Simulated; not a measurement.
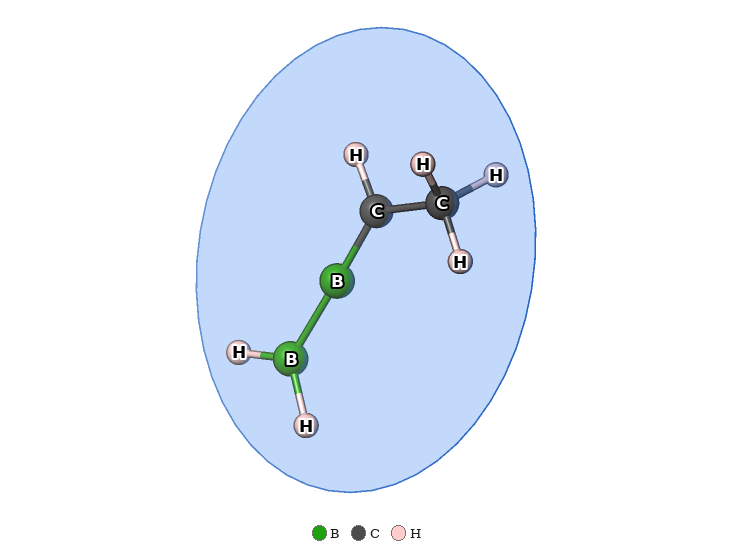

All proper rotation axes (lines) and mirror planes (discs) of the structure are drawn in. Depth is shown by fading: the farther an atom, the more it takes the colour of the background. The computed structure is the end point of a PBE0-D4/def2-TZVP optimisation. No frequency run is at hand to confirm it as a minimum.

### Name the symmetry elements and the point group.

It has 1 mirror plane. Point group Cs. The group has 2 operations. The geometry is achiral, and symmetry allows a dipole moment.

Run time: the PBE0-D4/def2-TZVP run behind this (10 atoms in its input) needed 20 s (wall time) on 2 threads of Intel Xeon 6975P-C. The host was shared with other jobs. The program was a development build.
